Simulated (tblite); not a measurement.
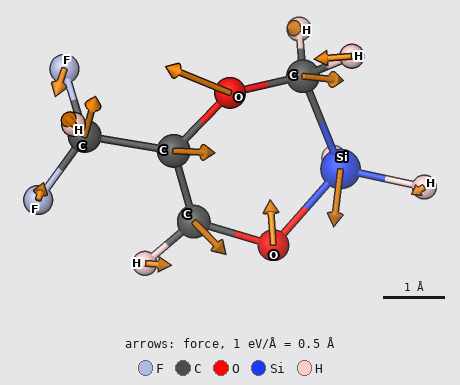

Starting geometry of C$_{4}$H$_{6}$F$_{2}$O$_{2}$Si with the computed forces as orange arrows. Style: ball-and-stick. Shown at a tilt.

The calculation used GFN2-xTB geometry optimisation, gas phase (tblite 0.8.0). 

**What follows when this structure is relaxed?**

It isn't relaxed: the largest force vector, on an O atom, is 2.81 eV/Å. The final displacements have little in common with the starting forces (cosine between the two patterns 0.20). The atom that moves furthest after the best rigid fit is an H atom (1.13 Å). By element the largest moves are H 1.13 Å, F 1.12 Å, O 0.94 Å, C 0.59 Å, Si 0.13 Å. Some distances before and after: O–Si 1.731 → 1.637 Å, C–O 1.388 → 1.431 Å, C–O 1.392 → 1.352 Å, C–Si 1.875 → 1.914 Å. Among the angles between lasting bonds that change: C–O–C 127.1° → 117.0°, O–C–H 113.6° → 104.4°, C–C–O 121.3° → 112.1°. Among other motions, torsion angles change about O–Si by about 60°, C–C by about 50°, C–Si by about 50°. Over 124 geometry steps the energy falls by 21.6 kcal/mol. The run took 1.5 s on 1 thread of Arm Neoverse N1, on a shared host.
